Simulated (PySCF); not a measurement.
C7H8N2 (SMILES C#Cc1c(C)cnn1C)

The calculation's input:

```
{"job": {"kind": "uv", "xc": "PBE0", "basis": "def2-SVPD", "nstates": 8, "ntriplets": 3}, "charge": 0, "multiplicity": 1}
C      0.647089     2.768593     0.042655
C      0.394054     1.594128     0.024300
C      0.085120     0.227558     0.004165
C     -1.146794    -0.419207    -0.041131
C     -2.498261     0.201261    -0.082078
C     -0.809720    -1.779137    -0.037993
N      0.500363    -1.953261     0.005122
N      1.036873    -0.743334     0.030844
C      2.456968    -0.560463     0.073587
H      0.864670     3.794168     0.059828
H     -3.033709    -0.109171    -0.979171
H     -3.086342    -0.107431     0.782126
H     -2.412891     1.285917    -0.080339
H     -1.467235    -2.625361    -0.065546
H      2.806137    -0.045086    -0.824104
H      2.915115    -1.545689     0.129956
H      2.741566     0.028545     0.947868
```

Command:

```sh
OMP_NUM_THREADS=1 python probes_run.py task.json out
```

Geometry: GFN2-xTB.

Level of theory: PBE0/def2-SVPD, SCF density, gas phase (PySCF).

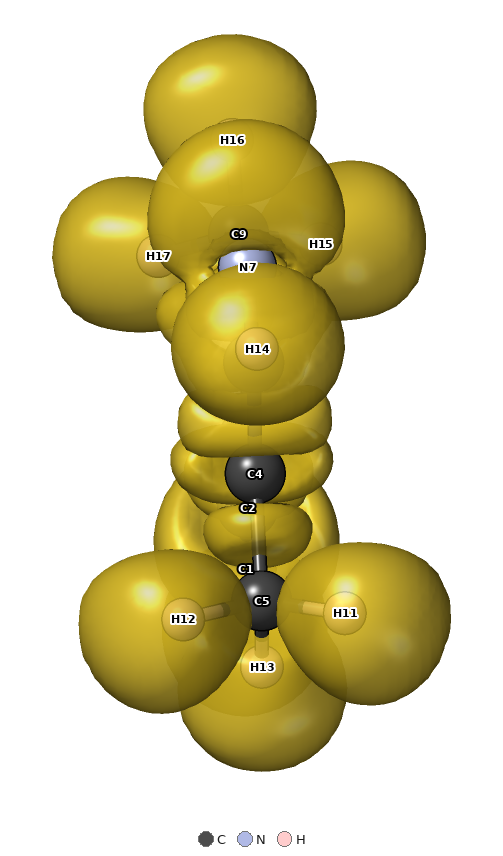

Figure 1. Isosurface of the ELF at 0.75 (yellow), seen at an oblique angle. Only the valence region is drawn (cores and ρ < 0.01 e/Å³ removed).

### Where are the electrons localised?

At this value the surface marks out five regions between bonded C–C atoms (shared pairs), eight regions around hydrogen nuclei and two regions on N in which the atom's valence shell and bonds are merged.


C–C (1.20 Å): the ELF peaks at about 0.85 between the atoms; a short, multiple covalent bond. C–N (1.32 Å): the ELF peaks at about 0.95 between the atoms, as expected for localised, covalent bonding.

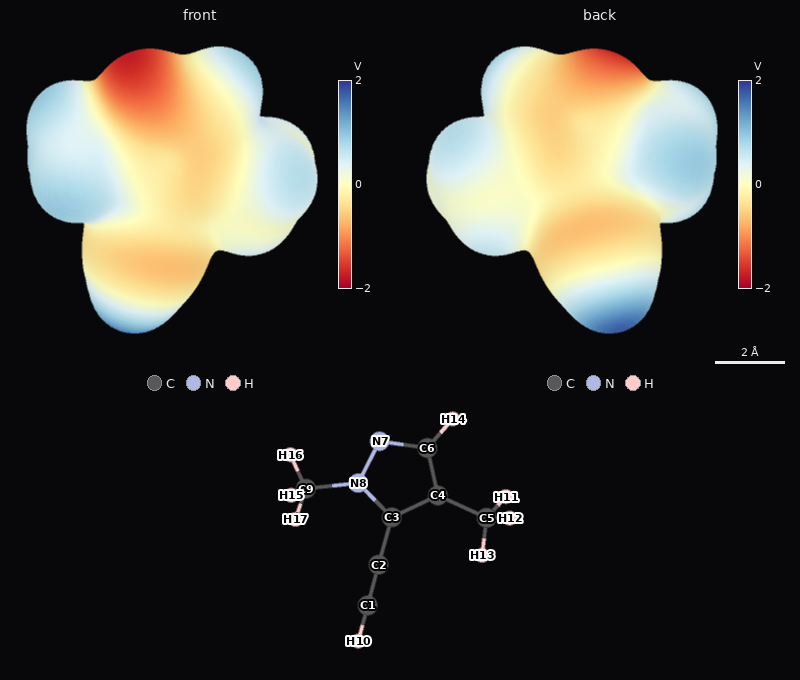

Figure 2. The electrostatic potential painted on the density surface at 0.002 e/bohr³, seen from the front and from behind; red is negative and blue positive. The bare structure is drawn below in the same view.

### Which sites attract a positive test charge, and which a negative one?

A positive charge is drawn to the negative regions and a negative charge to the positive ones. The most negative region (about −1.7 V) lies over N7, the most positive (about +1.6 V) over H10. N7 is a likely acceptor of a hydrogen bond.

### How polar is the molecule by this calculation?

Its dipole moment is 1.67 D.

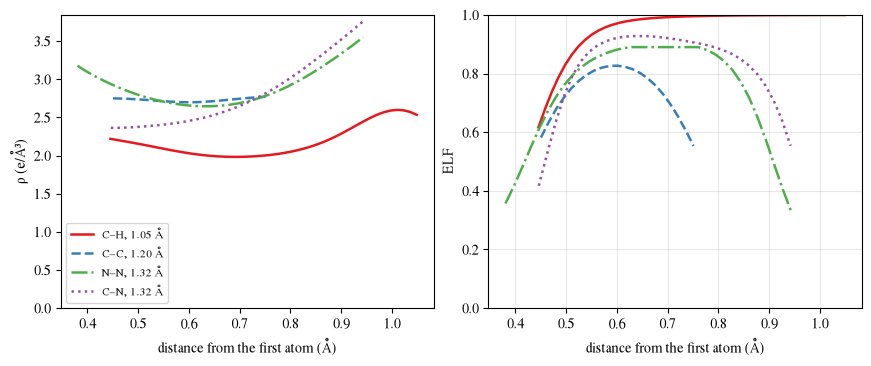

Figure 3. Total electron density and electron localisation function along straight lines between neighbouring atoms. The curves leave out the atomic cores.

### What kind of bonding do the profiles show?

C–H (1.05 Å): ρ at the midpoint is about 2.1 e/Å³; the ELF climbs to about 1 towards the hydrogen, as it does in any bond to H (an ordinary covalent bond to hydrogen).
C–C (1.20 Å): ρ at the midpoint is about 2.7 e/Å³; the ELF peaks at about 0.85 between the atoms: a short, multiple covalent bond.
N–N (1.32 Å): ρ is about 2.7 e/Å³ halfway; the ELF peaks at about 0.90 between the atoms: localised, covalent bonding.
C–N (1.32 Å): the density is about 2.6 e/Å³ at the midpoint; the ELF peaks at about 0.95 between the atoms; localised, covalent bonding.

Run time: the TDDFT PBE0/def2-SVPD run behind this (17 atoms in its input) took 59 s of wall time on one thread of Arm Neoverse V1, with a peak memory of 0.96 GiB. The host was shared with other jobs, which can slow a run.
